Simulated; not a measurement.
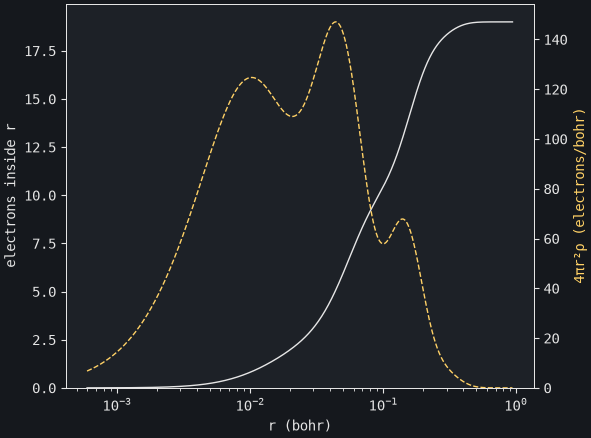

The polonium ion Po⁶⁵⁺ in the configuration [Ar] 4s1. Level of theory: Dirac Kohn-Sham, PBE, spin-unpolarised, spherical densities, finite nucleus. Computed with the in-house radial solver.

```
Z 84
configuration [Ar] 4s1
relativity Dirac
functional pbe,pbe
spin unpolarised
j_filling energy
nucleus finite rms 5.5628 fm
c 137.035999084
```

The plot shows the number of electrons inside radius r (solid) and the radial density 4πr²ρ (dashed).

Q: What does the plot show?

Answer: The count levels off at 19 electrons. Half of them lie within 0.0847 bohr, 90 % within 0.222 bohr and 99 % within 0.388 bohr. The radial density has minima at 0.0208 and 0.0999 bohr, where the count stands at 2.1 and 10.4; these part the shells that the density resolves.

The run behind this took 0.06 s on one thread (processor not recorded).
